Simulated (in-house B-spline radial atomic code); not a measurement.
System: Bi⁵³⁺ in [Ar] 3d10 4s2. All runs are linear response, non-relativistic, without spin-orbit coupling, computed with an in-house B-spline radial code. Wanted, and plotted below: the lowest ¹P (full response) and ³P (Tamm-Dancoff) excitations, 4s→4p, by BHandHLYP, LC-wPBE, PBE, PBE0 and TDHF.

The ¹P energy runs from 114.7 eV (TDHF) to 118.0 eV (LC-wPBE), the ³P energy from 86.6 eV (TDHF) to 91.5 eV (LC-wPBE). The gap between the two (full singlet less Tamm-Dancoff triplet) is smallest for PBE (26.5 eV) and largest for BHandHLYP (28.5 eV). Relativity, absent here, matters at this nuclear charge.

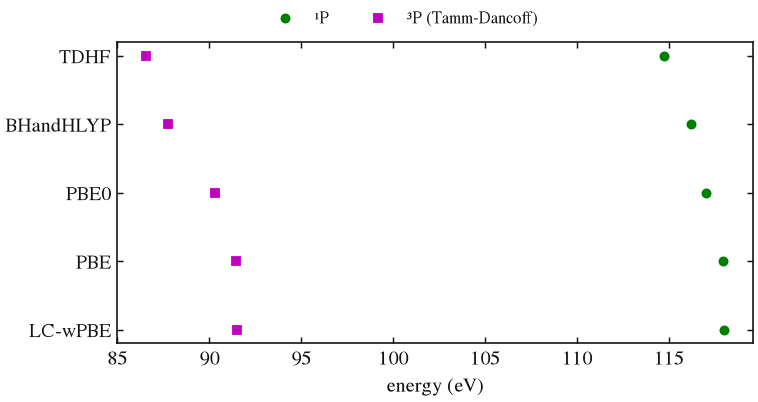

Time and hardware: 5 timed runs behind this needed 1 to 1.4 s of wall time each (median 1.4 s), on one thread of Arm Neoverse N1. The hosts were shared with other jobs, which can slow a run.
